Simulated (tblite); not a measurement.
# Frequency calculation, with input and output: C3H6BClO2

System: C3H6BClO2, SMILES C[C@H]1COB(Cl)O1.
Method: GFN2-xTB harmonic vibrations, gas phase (tblite 0.8.0).

It belongs to a series of runs on one base structure; here: constitutional isomer.

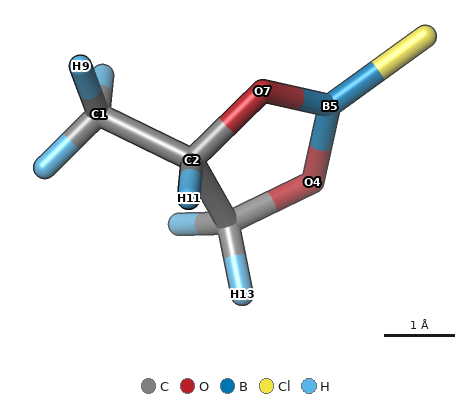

**Figure 1.** The input geometry (stick view, seen at a tilt; atoms are numbered from 1 in the order of the input).

### Summary

- outcome: converged
- total energy: −640.0497 eV
- zero-point energy: 60.1810 kcal/mol
- hardware: 1 CPU thread, shared host
- wall time: 1.3 s
- peak memory: 0.18 GiB

### The input
```
{"job": {"kind": "ir", "xc": "GFN2-xTB", "basis": "xTB"}, "charge": 0, "multiplicity": 1}
C      1.607918     0.220368     0.314188
C      0.274845     0.437904    -0.387592
C     -0.457613    -0.886457    -0.734736
O     -1.671990    -0.844202    -0.005974
B     -1.720902     0.334052     0.676234
Cl    -3.026175     0.776855     1.678109
O     -0.631452     1.120728     0.474436
H      2.300504    -0.277175    -0.359212
H      2.024687     1.178166     0.613001
H      1.465712    -0.389463     1.203273
H      0.412601     1.064491    -1.275975
H      0.109650    -1.764667    -0.414751
H     -0.692174    -0.970112    -1.798730
```

The first line tells a small driver script what to run in tblite; the rest is the geometry in Å.

Launch command:
```bash
OMP_NUM_THREADS=1 python <driver script> task.json out
```

### What the program printed
```
mode    cm-1     km/mol
  1      80.6      0.25
  2     154.6      0.25
  3     201.3      0.03
  4     233.5      0.20
  5     352.7      0.43
  6     390.5      0.63
  7     448.6      7.75
  8     527.5     58.91
  9     691.5      4.25
 10     800.4     14.67
 11     870.7      9.11
 12     928.5      1.68
 13     943.3      8.50
 14    1033.7     34.10
 15    1084.8     67.25
 16    1104.5     16.90
 17    1129.7     35.03
 18    1145.0    422.12
 19    1148.3    261.36
 20    1181.8      7.39
 21    1268.0     43.94
 22    1286.9     39.13
 23    1314.3      9.84
 24    1395.3     11.11
 25    1464.5      4.04
 26    1471.4      3.49
 27    1487.1      4.91
 28    2913.9     26.89
 29    2942.5     27.45
 30    2957.4     26.59
 31    3041.4     16.16
 32    3047.2     24.54
 33    3055.5      9.42
```

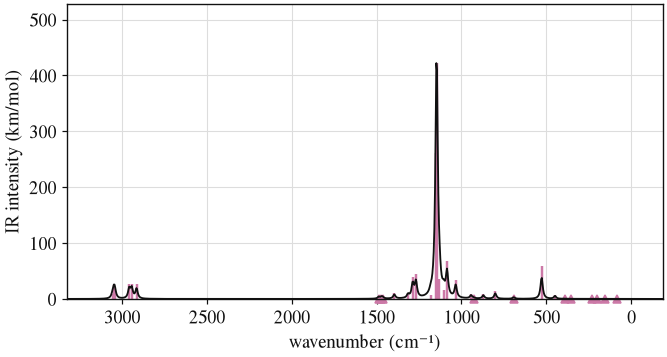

**Figure 2.** Harmonic infrared spectrum, unscaled: sticks (degenerate modes added up, dark ones marked on the axis) with a Lorentzian envelope of 16 cm⁻¹ full width, scaled to the tallest stick. 33 modes from 81 to 3056 cm⁻¹, none imaginary. The strongest line is at 1145 cm⁻¹ (422 km/mol).

Hardware: one thread of Intel Xeon at 2.5 GHz. The machine was shared with other jobs.
